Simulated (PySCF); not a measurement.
# [CH3BBrF2]− (SMILES FC(F)[BH2-]Br) at r2SCAN/ANO-RCC-VDZ (sfX2C)

Aim: the vertical ionisation energy of [CH3BBrF2]− at r2SCAN/ANO-RCC-VDZ (sfX2C), from 2 runs. Input form: a Python script.

The calculation is run with PySCF 2.14.0.

2 further runs of the same task are left out: 1 that didn't finish, 1 set aside as unsound or not needed.

## (1) The molecule

The species is [CH3BBrF2]− (8 atoms), meant as a singlet with charge -1. SMILES: `FC(F)[BH2-]Br`. The shape is that of a GFN2-xTB optimisation. This is one conformer, not always the lowest.

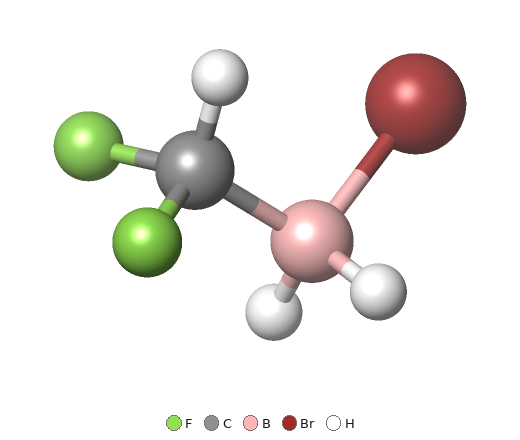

Viewed from a chosen angle; fluorine green, carbon grey, boron pink, bromine red, hydrogen white.

## (2) The energy at r2SCAN/ANO-RCC-VDZ (sfX2C)

calc.py

```python
# FC(F)[BH2-]Br
from pyscf import gto, dft

molecule = gto.Mole()
molecule.atom = [
    ('F', (-0.171750, -0.468620, 1.789660)),
    ('C', (0.487380, -0.126740, 0.623230)),
    ('F', (1.449700, -1.117920, 0.499780)),
    ('B', (-0.462210, -0.012580, -0.706960)),
    ('Br', (-1.210470, 1.861280, -0.727850)),
    ('H', (1.052130, 0.791330, 0.868040)),
    ('H', (0.229010, -0.139320, -1.680540)),
    ('H', (-1.373790, -0.787430, -0.665360)),
]
molecule.max_memory = 1860
molecule.spin = 0
molecule.charge = -1
molecule.verbose = 3
molecule.basis = 'ano-rcc-vdz'
molecule.build()

mf = dft.RKS(molecule, xc='r2scan')
mf = mf.sfx2c1e()
mf.grids.level = 4
mf.conv_tol = 1e-10
mf.kernel()
if not mf.converged:
    mf = mf.newton().run(mf.mo_coeff, mf.mo_occ)

etot = mf.e_tot
print('E = %.10f Eh' % etot)
```

Run with:

```
$ OMP_NUM_THREADS=1 python calc.py
```

Standard output:

```text
converged SCF energy = -2870.91665820533
E = -2870.9166582053 Eh
```

It took 27 s on 1 thread of Arm Neoverse V2, shared host; peak memory 0.37 GiB.

## (3) Doublet neutral CH3BBrF2, same level

input.py

```python
from pyscf import gto, dft

molecule = gto.M(
    atom=[
    ('F', (-0.171750, -0.468620, 1.789660)),
    ('C', (0.487380, -0.126740, 0.623230)),
    ('F', (1.449700, -1.117920, 0.499780)),
    ('B', (-0.462210, -0.012580, -0.706960)),
    ('Br', (-1.210470, 1.861280, -0.727850)),
    ('H', (1.052130, 0.791330, 0.868040)),
    ('H', (0.229010, -0.139320, -1.680540)),
    ('H', (-1.373790, -0.787430, -0.665360)),
],
    spin=1,
    max_memory=1860,
    basis='ano-rcc-vdz',
    charge=0,
    verbose=4,
)

mf = dft.UKS(molecule, xc='r2scan')
mf = mf.x2c()
mf.conv_tol = 1e-10
mf.grids.level = 4
mf.kernel()
if not mf.converged:
    mf = mf.newton().run(mf.mo_coeff, mf.mo_occ)

etot = mf.e_tot
print(f'total energy: {etot:.8f} hartree')
```

Run with:

```
$ OMP_NUM_THREADS=1 python input.py
```

Standard output:

```text
PySCF version 2.14.0

[... 64 lines left out ...]
WARN: HOMO -0.302332338114717 >= LUMO -0.302332338114718
[... 78 lines left out ...]
converged SCF energy = -2870.74575375526  <S^2> = 0.75202118  2S+1 = 2.0020202
total energy: -2870.74575376 hartree
```

It took 63 s on 1 thread of Arm Neoverse V2, shared host; peak memory 0.41 GiB.

## (4) Outcome

Level: r2SCAN/ANO-RCC-VDZ (sfX2C).

```
                                                                  quantity           value
                                         singlet [CH3BBrF2]−: total energy  -2870.91666 Eh
                                          singlet [CH3BBrF2]−: HOMO energy        -1.51 eV
                                          singlet [CH3BBrF2]−: LUMO energy         4.89 eV
singlet [CH3BBrF2]−: HOMO–LUMO gap (to an unbound level, set by the basis)         6.40 eV
                                    doublet neutral CH3BBrF2: total energy  -2870.74575 Eh
                                   doublet neutral CH3BBrF2: dipole moment          2.92 D
              doublet neutral CH3BBrF2: HOMO energy (highest over α and β)        -7.75 eV
               doublet neutral CH3BBrF2: LUMO energy (lowest over α and β)        -7.65 eV
                                            doublet neutral CH3BBrF2: ⟨S²⟩           0.752
                       vertical detachment energy (to the doublet neutral)        4.651 eV
```

In words: The vertical ionisation energy comes to 4.65 eV (107 kcal/mol). −ε(HOMO) before ionisation, 1.51 eV, is 3.14 eV below this ionisation energy. Mulliken charges (singlet [CH3BBrF2]−) run from -0.37 on Br5 to +0.30 on C2; they depend strongly on the basis. Mulliken charges (doublet neutral CH3BBrF2) run from -0.26 on F3 to +0.31 on C2.
